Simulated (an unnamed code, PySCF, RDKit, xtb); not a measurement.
# Solving CH2FS+, step by step

Only the formula CH2FS+ is given (charge +1). Aim: find the structure of lowest free energy at 298.15 K, then its properties.

The funnel: GFN2-xTB relaxations, single points with a density functional, relaxations at PBE0-D4/def2-TZVP, harmonic vibrations, and a last energy at a higher level. All values are calculated.

7 further runs of the same task are left out: 7 set aside as unsound or not needed.

## Step 1: Candidates

A program enumerates the bonding patterns with one Lewis structure each (two rings at most, one unusual centre or charged pair), with their diastereomers. O–O, O–halogen and N–halogen bonds and N–N–N chains are not drawn. That gives 3 candidates.

```
label       SMILES     spin
 c356  [CH+]=[SH]F  singlet
 c512      C=[S+]F  singlet
 c799     FC=[SH+]  singlet
```

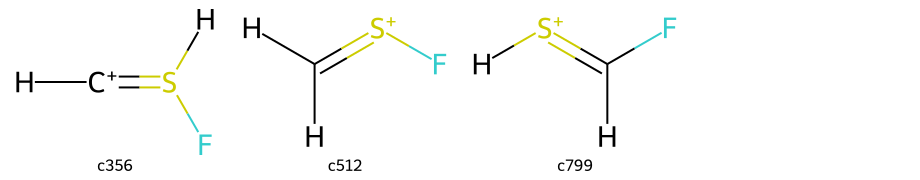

Structural formulas of the candidates.

Candidates are built by distance geometry, with a force field where one applies, in up to four conformers (letters a to d). 10 starts with atoms placed at random are added, to find patterns that the rules miss.

## Step 2: First filter: tight binding

All 13 starts are relaxed the same way. One of them, c028 (atoms placed at random), in full:

start.xyz

```xyz
5
c028
C      0.284710     0.025440     0.522360
F      0.920600     0.851010    -0.106000
S     -0.717280     1.285030    -0.484310
H     -0.472660    -0.940430     0.280080
H      1.298620    -0.913980     1.029330
```

Run with:

```bash
$ xtb start.xyz --gfn 2 --opt --chrg 1
```

Standard output (excerpt; [...] marks lines left out):

```text
* xtb version 6.7.1
[...]
          :  # basis functions                  20          :
[...]
          :  # electrons                        18          :
[...]
          :  Hamiltonian                  GFN2-xTB          :
[...]
          :  net charge                          1          :
          :  unpaired electrons                  0          :
[...]
   *** convergence criteria satisfied after 13 iterations ***
[...]
   *** GEOMETRY OPTIMIZATION CONVERGED AFTER 20 ITERATIONS ***
[...]
   *** convergence criteria satisfied after 3 iterations ***
[...]
         ::                     SUMMARY                     ::
         :::::::::::::::::::::::::::::::::::::::::::::::::::::
         :: total energy             -10.547363809338 Eh    ::
         :: gradient norm              0.000281196468 Eh/a0 ::
         :: HOMO-LUMO gap              0.041639998354 eV    ::
         ::.................................................::
         :: SCC energy               -10.597503280977 Eh    ::
         :: -> isotropic ES            0.135021036912 Eh    ::
         :: -> anisotropic ES         -0.001171744055 Eh    ::
         :: -> anisotropic XC         -0.001693282955 Eh    ::
         :: -> dispersion             -0.001367510277 Eh    ::
         :: repulsion energy           0.050139471640 Eh    ::
         :: add. restraining           0.000000000000 Eh    ::
         :: total charge               1.000000000000 e     ::
         :::::::::::::::::::::::::::::::::::::::::::::::::::::
[...]
         9        1.3822           -0.6605370             -17.9741 (HOMO)
        10        0.6178           -0.6590068             -17.9325 (LUMO)
[...]
     #   Z          covCN         q      C6AA      α(0)
     1   6 C        3.600     0.061    20.123     6.489
     2   9 F        0.809    -0.110    10.341     3.799
     3  16 S        0.998     0.619   116.700    18.271
     4   1 H        0.922     0.215     1.026     1.584
     5   1 H        0.922     0.215     1.026     1.584
[...]
     #   Z sym  total        # sym  WBO       # sym  WBO       # sym  WBO
 ---------------------------------------------------------------------------
     1   6 C    3.848 --     3 S    1.147     2 F    1.017     4 H    0.842
                             5 H    0.842
     2   9 F    1.156 --     1 C    1.017     3 S    0.125
     3  16 S    1.364 --     1 C    1.147     2 F    0.125
     4   1 H    0.901 --     1 C    0.842
     5   1 H    0.901 --     1 C    0.842
 ---------------------------------------------------------------------------
[...]
molecular dipole:
                 x           y           z       tot (Debye)
 q only:       -1.083       0.922       0.979
   full:       -1.062       0.838       1.010       4.290
molecular quadrupole (traceless):
[...]
          | TOTAL ENERGY              -10.547363809338 Eh   |
          | GRADIENT NORM               0.000281196468 Eh/α |
          | HOMO-LUMO GAP               0.041639998354 eV   |
           -------------------------------------------------
[...]
```

## Step 3: What the search left

12 of the 13 relaxations converged; 4 ended on a minimum already found. 8 distinct structures remain:

```
label             start     SMILES after     spin  energy (kcal/mol)        note
 c721  random and drawn          C=[S+]F  singlet                0.0            
 c126            random         FC=[SH+]  singlet                6.7            
c799a             drawn         FC=[SH+]  singlet                8.4            
 c348            random         C#[S+].F  singlet               20.8  fell apart
 c062            random         C#[S+].F  singlet               22.5  fell apart
 c295            random         C#[S+].F  singlet               22.8  fell apart
 c028            random    [F][CH2][S] ‡  singlet               39.2            
 c161            random  [CH]1[F][SH]1 ‡  singlet               96.8
```

‡ marks the bonded skeleton alone, with all bonds drawn single: no Lewis structure was assigned that passes a check against the bond lengths.

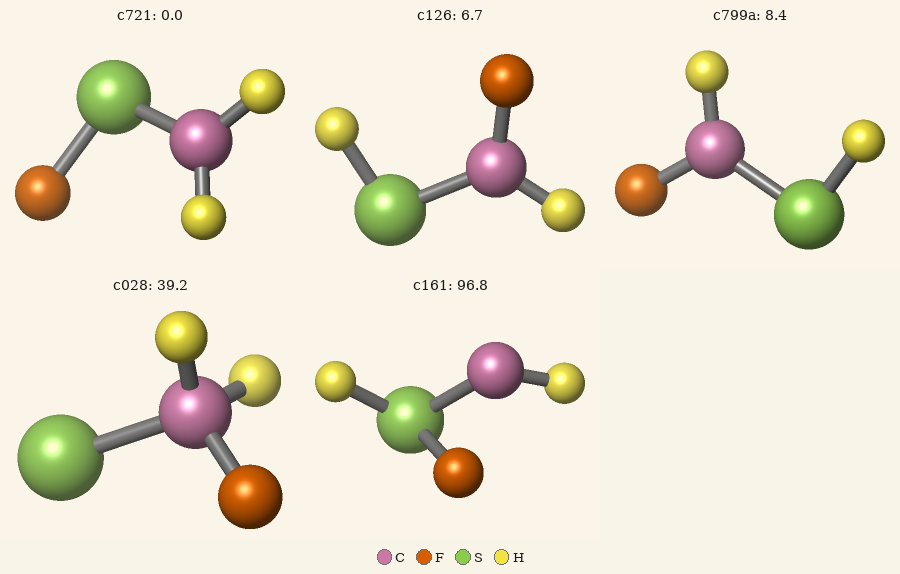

The 5 lowest minima that did not fall apart, with their GFN2-xTB energies in kcal/mol.

## Step 4: Second filter: single points

A choice of the minima (the low ones first, few conformers of a pattern, up to a cap) and the lowest that fell apart get a single point at r2SCAN-D4/def2-SVP on the tight-binding geometry, and one at HF/STO-3G for comparison. The lowest singlets are also tried as triplets at the same geometry (label ending in t). The first, c721:

input.yaml

```yaml
crystal:
  periodic: [false, false, false]
  atoms:
    - {symbol: C, position_ang: [-0.936437, -0.251687, -0.640104]}
    - {symbol: F, position_ang: [-0.612060, 2.089215, 0.083769]}
    - {symbol: S, position_ang: [-0.540111, 1.184939, -1.220125]}
    - {symbol: H, position_ang: [-1.174905, -0.448196, 0.399277]}
    - {symbol: H, position_ang: [-0.975308, -1.100982, -1.309617]}
basis:
  gaussian:
    orbitals: def2-SVP
total_charge: 1
hamiltonian:
  xc: {name: r2SCAN}
  dispersion: d4
scf:
  lower_state_search: "off"
```

Run with:

```bash
$ dft run input.yaml --threads 2 --pin off --max-ram 4350MiB --events-out events.jsonl --progress --plain --runs-dir runs
```

Standard output (excerpt; [...] marks lines left out):

```text
Warning: RAYON_NUM_THREADS=2 ignored (pool sized by the plan → 2); use --threads N
Functional definition: r2SCAN
  name "r2SCAN"
[...]
627 factors; their error is unknown
[...]
mean field -14602.57024981 eV, -536.6345587029 hartree, gradient 7.9e-6 eV, S^2 0.000000; 0 other end points of the search recorded, 0 dependent functions left out
reference -14602.57025472 eV, -536.6345588834 hartree; 16, 16 occupied and 40, 40 virtual orbitals, 627 factors
Total energy: -14602.58260628 eV, -536.6350127950 hartree
Checks for a lower state left out: stability, starts, cluster_reference, orbital_swaps, neighbouring_geometries, increment
```

It took 0.72 s on 2 threads of Intel Xeon at 2.70GHz, shared host.

Relative energies in kcal/mol, each column from its lowest structure that stays in one piece:

```
label         SMILES     spin  GFN2-xTB  HF/STO-3G  r2SCAN-D4/def2-SVP
 c126       FC=[SH+]  singlet       6.7        0.0                 0.0
c799a       FC=[SH+]  singlet       8.4        1.2                 1.0
 c348       C#[S+].F  singlet      20.8       51.8                19.5
 c721        C=[S+]F  singlet       0.0       32.2                22.7
 c028  [F][CH2][S] ‡  singlet      39.2       51.9                72.4
c126t       FC=[SH+]  triplet         –          –                88.3
c721t        C=[S+]F  triplet         –          –                98.9
```

‡ marks the bonded skeleton alone, with all bonds drawn single: no Lewis structure was assigned that passes a check against the bond lengths.

## Step 5: Third filter: density-functional geometries

3 candidates are relaxed at PBE0-D4/def2-TZVP (chosen among the lowest in one piece). The first, c126:

input.yaml

```yaml
crystal:
  periodic: [false, false, false]
  atoms:
    - {symbol: C, position_ang: [0.504098, 0.679554, -0.095518]}
    - {symbol: F, position_ang: [-0.488632, 1.430068, -0.411070]}
    - {symbol: S, position_ang: [0.795364, 0.199179, 1.446594]}
    - {symbol: H, position_ang: [-0.260767, 0.832815, 2.024361]}
    - {symbol: H, position_ang: [1.140587, 0.384324, -0.932777]}
basis:
  gaussian: {orbitals: def2-TZVP}
total_charge: 1
scf: {lower_state_search: off}
hamiltonian: {xc: pbe0, dispersion: d4}
relax: {f_tol: 0.003}
```

Run with:

```bash
$ dft run input.yaml --threads 2 --pin off --max-ram 4350MiB --events-out events.jsonl --progress --plain --runs-dir runs
```

Standard output (excerpt; [...] marks lines left out):

```text
Warning: RAYON_NUM_THREADS=2 ignored (pool sized by the plan → 2); use --threads N
[...]
Functional definition: PBE0
  name "PBE0"
[...]
695 factors; their error is unknown
[...]
mean field -14606.76553367 eV, -536.7887325412 hartree, gradient 3.4e-6 eV, S^2 0.000000; 0 other end points of the search recorded, 0 dependent functions left out
[...]
reference -14606.76555408 eV, -536.7887332910 hartree; 16, 16 occupied and 95, 95 virtual orbitals, 695 factors
relax step   1: F+E_penalty+E_count = -14606.81080632 eV  Δ(F+E_penalty+E_count) = +0.000e0 eV  max|allowed force component| = 8.929e-1 eV/Å  Δτ_max = 0.0000 Å  (16 SCF iters, accepted)
[...]
relax step   5: F+E_penalty+E_count = -14606.82468036 eV  Δ(F+E_penalty+E_count) = -3.132e-5 eV  max|allowed force component| = 1.095e-2 eV/Å  Δτ_max = 0.0015 Å  (23 SCF iters, accepted)
[...]
relax step   6: F+E_penalty+E_count = -14606.82469224 eV  Δ(F+E_penalty+E_count) = -1.188e-5 eV  max|allowed force component| = 1.038e-3 eV/Å  Δτ_max = 0.0016 Å  (23 SCF iters, accepted)
Total energy: -14606.82471267 eV, -536.7909073291 hartree
Atom 0 at     0.489974     0.688621    -0.092444 Å, force     0.000625    -0.000279    -0.001038 eV/Å
Atom 1 at    -0.487598     1.428531    -0.407611 Å, force    -0.000016    -0.000019     0.000160 eV/Å
Atom 2 at     0.802168     0.195163     1.440248 Å, force    -0.000555     0.000377    -0.000007 eV/Å
Atom 3 at    -0.255187     0.832756     2.005308 Å, force     0.000443    -0.000282    -0.000054 eV/Å
Atom 4 at     1.141293     0.380869    -0.913911 Å, force    -0.000498     0.000203     0.000939 eV/Å
Dipole moment:     0.162909    -0.131092     0.095881 e Å
Checks for a lower state left out: stability, starts, cluster_reference, orbital_swaps, neighbouring_geometries, increment
```

Run time: 9.9 s. Hardware: 2 threads of Intel Xeon at 2.70GHz, shared host.

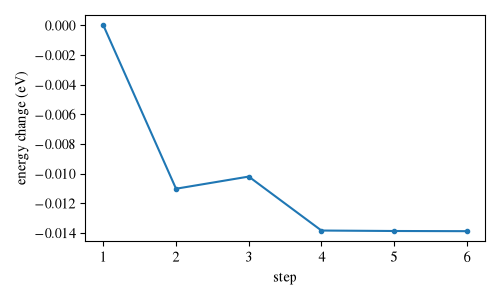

Energy along the run, all evaluated steps.

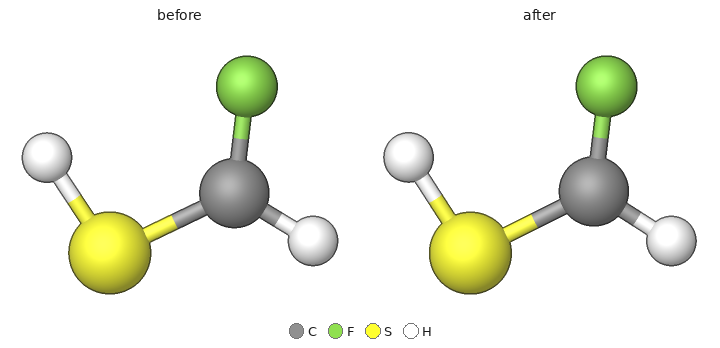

Before and after, at one scale.

After the run. Bond lengths: C1–F2 1.266 Å, C1–S3 1.640 Å, S3–H4 1.358 Å, C1–H5 1.093 Å. Angles: F2–C1–S3 123.7°, F2–C1–H5 116.0°, S3–C1–H5 120.3°, C1–S3–H4 95.7°.

## Step 6: Ranking at PBE0-D4/def2-TZVP

```
label     spin  r2SCAN-D4/def2-SVP (kcal/mol)  PBE0-D4/def2-TZVP, relaxed (kcal/mol)   time
 c126  singlet                            0.0                                    0.0  9.9 s
c799a  singlet                            1.0                                    0.4   11 s
 c721  singlet                           22.7                                   11.5  9.9 s
```

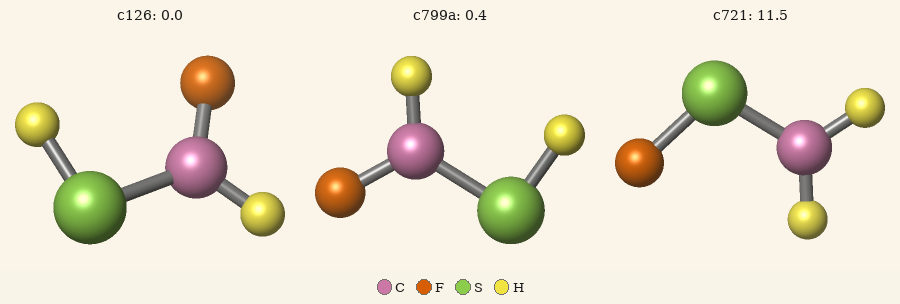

The relaxed structures, with energies at PBE0-D4/def2-TZVP in kcal/mol.

## Step 7: Vibrations and thermal terms

The lowest few in one piece go on as finalists. Harmonic vibrations at PBE0-D4/def2-TZVP test each finalist and give the zero-point energy and the thermal terms. The first, c126:

input.yaml

```yaml
crystal:
  periodic: [false, false, false]
  atoms:
    - {symbol: C, position_ang: [0.489974, 0.688621, -0.092444]}
    - {symbol: F, position_ang: [-0.487598, 1.428531, -0.407611]}
    - {symbol: S, position_ang: [0.802168, 0.195163, 1.440248]}
    - {symbol: H, position_ang: [-0.255187, 0.832756, 2.005308]}
    - {symbol: H, position_ang: [1.141293, 0.380869, -0.913911]}
basis:
  gaussian:
    orbitals: def2-TZVP
total_charge: 1
hamiltonian:
  xc: pbe0
  dispersion: d4
scf:
  lower_state_search: off
phonons: {}
```

Run with:

```bash
$ dft run input.yaml --threads 2 --pin off --max-ram 4350MiB --events-out events.jsonl --progress --plain --runs-dir runs
```

Standard output (excerpt; [...] marks lines left out):

```text
Warning: RAYON_NUM_THREADS=2 ignored (pool sized by the plan → 2); use --threads N
Functional definition: PBE0
  name "PBE0"
[...]
695 factors; their error is unknown
[...]
mean field -14606.77937206 eV, -536.7892410927 hartree, gradient 3.6e-6 eV, S^2 0.000000; 0 other end points of the search recorded, 0 dependent functions left out
[...]
reference -14606.77939248 eV, -536.7892418431 hartree; 16, 16 occupied and 95, 95 virtual orbitals, 695 factors
[...]
695 factors; their error is unknown
mean field -14606.77921000 eV, -536.7892351371 hartree, gradient 1.9e-6 eV, S^2 0.000000; 0 other end points of the search recorded, 0 dependent functions left out
[...]
reference -14606.77923042 eV, -536.7892358872 hartree; 16, 16 occupied and 95, 95 virtual orbitals, 695 factors
[...]
695 factors; their error is unknown
[...]
reference -14606.77932424 eV, -536.7892393350 hartree; 16, 16 occupied and 95, 95 virtual orbitals, 695 factors
Total energy: -14606.82471296 eV, -536.7909073399 hartree
Atom 0 at     0.489974     0.688621    -0.092444 Å, force     0.000624    -0.000265    -0.001042 eV/Å
Atom 1 at    -0.487598     1.428531    -0.407611 Å, force    -0.000023    -0.000020     0.000162 eV/Å
Atom 2 at     0.802168     0.195163     1.440248 Å, force    -0.000542     0.000363    -0.000003 eV/Å
Atom 3 at    -0.255187     0.832756     2.005308 Å, force     0.000435    -0.000275    -0.000055 eV/Å
Atom 4 at     1.141293     0.380869    -0.913911 Å, force    -0.000494     0.000197     0.000939 eV/Å
Dipole moment:     0.162908    -0.131092     0.095881 e Å
Vibrations: 436.52 591.66 870.33 981.17 1043.57 1324.88 1505.44 2620.14 3160.60 cm⁻¹, zero-point energy 0.777028 eV
Checks for a lower state left out: stability, starts, cluster_reference, orbital_swaps, neighbouring_geometries, increment
```

Wall time 29 s (2 threads of Intel Xeon at 2.70GHz, shared host).

## Step 8: Zero-point energy and free-energy terms

At 298.15 K and 1 atm, ideal gas, rigid rotor and harmonic oscillator:

```
label    SMILES     spin  point group  lowest mode (cm⁻¹)  zero-point (kcal/mol)  G − E (kcal/mol)
 c126  FC=[SH+]  singlet           Cs                 437                   17.9               2.0
c799a  FC=[SH+]  singlet           Cs                 431                   18.0               2.0
 c721   C=[S+]F  singlet           Cs                 364                   18.0               2.1
```

## Step 9: The final energy

Each finalist gets a single point at CCSD(T)/def2-TZVPP.

c126, CCSD(T)/def2-TZVPP:

Changes to input.yaml since step 7:

```diff
@@ -9,10 +9,4 @@
 basis:
-  gaussian:
-    orbitals: def2-TZVP
+  gaussian: {orbitals: def2-TZVPP}
 total_charge: 1
-hamiltonian:
-  xc: pbe0
-  dispersion: d4
-scf:
-  lower_state_search: off
-phonons: {}
+correlation: {method: ccsd_t, frozen_orbitals: {C: 1, S: 5, F: 1, H: 0}}
```

Run with:

```bash
$ dft run input.yaml --threads 2 --pin off --max-ram 4350MiB --events-out events.jsonl --progress --plain --runs-dir runs
```

Standard output (excerpt; [...] marks lines left out):

```text
Warning: RAYON_NUM_THREADS=2 ignored (pool sized by the plan → 2); use --threads N
Functional definition: HF
  name "HF"
[...]
800 factors; integrals over basis functions are off by at most 9.2e-4 eV
[...]
mean field -14578.49886363 eV, -535.7499515768 hartree, gradient 8.1e-6 eV, S^2 0.000000; 0 other end points of the search recorded, 0 dependent functions left out
7 core orbitals not correlated: weight in the atoms' cores, before any rotation towards them, 1.000 or more for the frozen orbitals, at most 0.000 for the correlated occupied ones
reference -14578.49886363 eV, -535.7499515768 hartree; 9, 9 occupied and 116, 116 virtual orbitals, 800 factors
second order -15.36897238 eV of doubles, -0.00000000 eV of singles
cycle   1  -15.50738297 eV  change   -1.4e-1 eV  update   1.0e-1
[...]
cycle  10  -16.02817693 eV  change    1.8e-5 eV  update   2.0e-5
perturbative correction -0.68254312 eV, -0.0250829970 hartree
Total energy: -14595.20958367 eV, -536.3640592117 hartree
```

It took 7.5 s on 2 threads of Intel Xeon at 2.70GHz, shared host; peak memory 0.67 GiB.

## Step 10: c799a at CCSD(T)/def2-TZVPP

input.yaml

```yaml
crystal:
  periodic: [false, false, false]
  atoms:
    - symbol: C
      position_ang: [0.278788, -0.855660, -0.110957]
    - symbol: F
      position_ang: [-0.475616, -0.878329, 0.904616]
    - symbol: S
      position_ang: [1.868244, -0.479769, 0.074536]
    - symbol: H
      position_ang: [-0.199414, -1.095191, -1.062691]
    - symbol: H
      position_ang: [2.142831, -0.605508, -1.244599]
basis:
  gaussian:
    orbitals: def2-TZVPP
total_charge: 1
correlation:
  method: ccsd_t
  frozen_orbitals: {C: 1, S: 5, F: 1, H: 0}
```

Run with:

```bash
$ dft run input.yaml --threads 2 --pin off --max-ram 4350MiB --events-out events.jsonl --progress --plain --runs-dir runs
```

Standard output (excerpt; [...] marks lines left out):

```text
Warning: RAYON_NUM_THREADS=2 ignored (pool sized by the plan → 2); use --threads N
Functional definition: HF
  name "HF"
[...]
800 factors; integrals over basis functions are off by at most 1.0e-3 eV
[...]
mean field -14578.48515618 eV, -535.7494478373 hartree, gradient 2.4e-6 eV, S^2 0.000000; 0 other end points of the search recorded, 0 dependent functions left out
7 core orbitals not correlated: weight in the atoms' cores, before any rotation towards them, 1.000 or more for the frozen orbitals, at most 0.000 for the correlated occupied ones
reference -14578.48515618 eV, -535.7494478373 hartree; 9, 9 occupied and 116, 116 virtual orbitals, 800 factors
second order -15.36646067 eV of doubles, -0.00000000 eV of singles
cycle   1  -15.50530840 eV  change   -1.4e-1 eV  update   1.0e-1
[...]
cycle  10  -16.02481933 eV  change    1.7e-5 eV  update   2.1e-5
perturbative correction -0.68169286 eV, -0.0250517504 hartree
Total energy: -14595.19166836 eV, -536.3634008360 hartree
```

It took 7.5 s on 2 threads of Intel Xeon at 2.70GHz, shared host; peak memory 0.67 GiB.

For c721 the log finds that unrestricted Hartree-Fock orbitals lie lower, a sign to watch the closed-shell reference there.

## Step 11: The ranking

Energies in kcal/mol from c126; G adds the thermal terms to the CCSD(T)/def2-TZVPP energy. The columns left of the relaxed level are at the tight-binding geometries.

```
label    SMILES     spin  GFN2-xTB  HF/STO-3G  r2SCAN-D4/def2-SVP  PBE0-D4/def2-TZVP  HF/def2-TZVPP  MP2/def2-TZVPP  CCSD(T)/def2-TZVPP     G  share at equilibrium     T1
 c126  FC=[SH+]  singlet       0.0        0.0                 0.0                0.0            0.0             0.0                 0.0   0.0                68.4 %  0.019
c799a  FC=[SH+]  singlet       1.7        1.2                 1.0                0.4            0.3             0.4                 0.4   0.5                31.6 %  0.019
 c721   C=[S+]F  singlet      -6.7       32.2                22.7               11.5           12.4            11.8                11.0  11.2               < 0.1 %  0.021
```

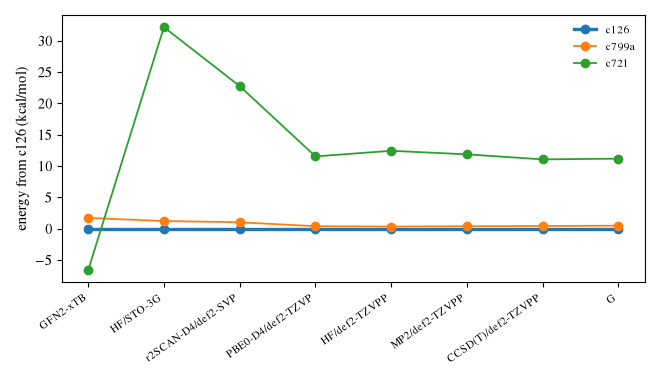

The finalists at each level, measured from c126.

Lowest found: c126, `FC=[SH+]`, a singlet of point group Cs. Bond lengths: C1–F2 1.266 Å, C1–S3 1.640 Å, S3–H4 1.358 Å, C1–H5 1.093 Å. Angles: F2–C1–S3 123.7°, F2–C1–H5 116.0°, S3–C1–H5 120.3°, C1–S3–H4 95.7°.

```xyz
5

C     0.4900    0.6886   -0.0924
F    -0.4876    1.4285   -0.4076
S     0.8022    0.1952    1.4402
H    -0.2552    0.8328    2.0053
H     1.1413    0.3809   -0.9139
```

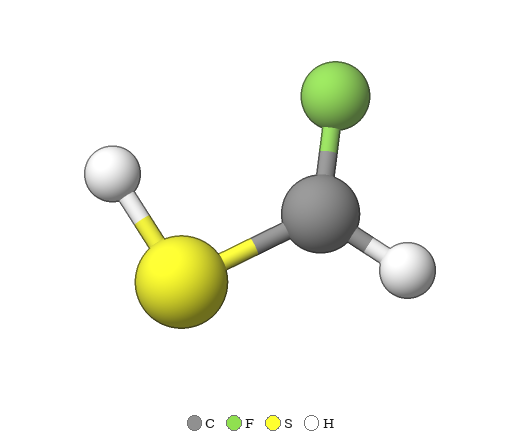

The lowest structure found, seen from a chosen angle (carbon grey, fluorine green, sulfur yellow, hydrogen white).

## Step 12: Density, orbitals and dipole (PBE0/def2-TZVPD)

input.yaml

```yaml
basis:
  gaussian: {orbitals: def2-TZVPD}
crystal:
  periodic: [false, false, false]
  atoms:
    - {symbol: C, position_ang: [0.489974, 0.688621, -0.092444]}
    - {symbol: F, position_ang: [-0.487598, 1.428531, -0.407611]}
    - {symbol: S, position_ang: [0.802168, 0.195163, 1.440248]}
    - {symbol: H, position_ang: [-0.255187, 0.832756, 2.005308]}
    - {symbol: H, position_ang: [1.141293, 0.380869, -0.913911]}
total_charge: 1
hamiltonian: {xc: {name: PBE0}}
output: {forces: true, orbitals: {seedname: orbitals}}
```

Run with:

```bash
$ dft run input.yaml --threads 2 --pin off --max-ram 4350MiB --events-out events.jsonl --progress --plain --runs-dir runs
```

Standard output (excerpt; [...] marks lines left out):

```text
Warning: RAYON_NUM_THREADS=2 ignored (pool sized by the plan → 2); use --threads N
Functional definition: PBE0
  name "PBE0"
[...]
788 factors; their error is unknown
[...]
mean field -14606.79939789 eV, -536.7899770284 hartree, gradient 4.3e-5 eV, S^2 0.000000; 0 other end points of the search recorded, 0 dependent functions left out
[...]
reference -14606.79942386 eV, -536.7899779825 hartree; 16, 16 occupied and 125, 125 virtual orbitals, 788 factors
Total energy: -14606.79942386 eV, -536.7899779825 hartree
Atom 0 at     0.489974     0.688621    -0.092444 Å, force     0.015229    -0.010269    -0.002180 eV/Å
Atom 1 at    -0.487598     1.428531    -0.407611 Å, force    -0.015202     0.010965    -0.001923 eV/Å
Atom 2 at     0.802168     0.195163     1.440248 Å, force     0.004368    -0.003533     0.002578 eV/Å
Atom 3 at    -0.255187     0.832756     2.005308 Å, force    -0.005430     0.003244     0.003174 eV/Å
Atom 4 at     1.141293     0.380869    -0.913911 Å, force     0.001035    -0.000407    -0.001648 eV/Å
Dipole moment:     0.167301    -0.134643     0.098560 e Å
```

Wall time 1.8 s (2 threads of Intel Xeon at 2.70GHz, shared host).

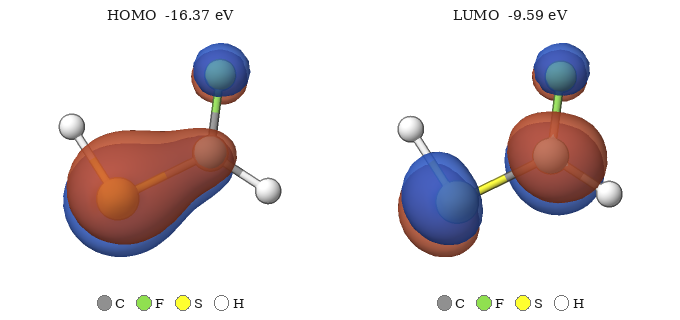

Frontier orbitals of this run, surfaces at ±0.2 Å^-3/2.

(Continued in part 2 of 2.)
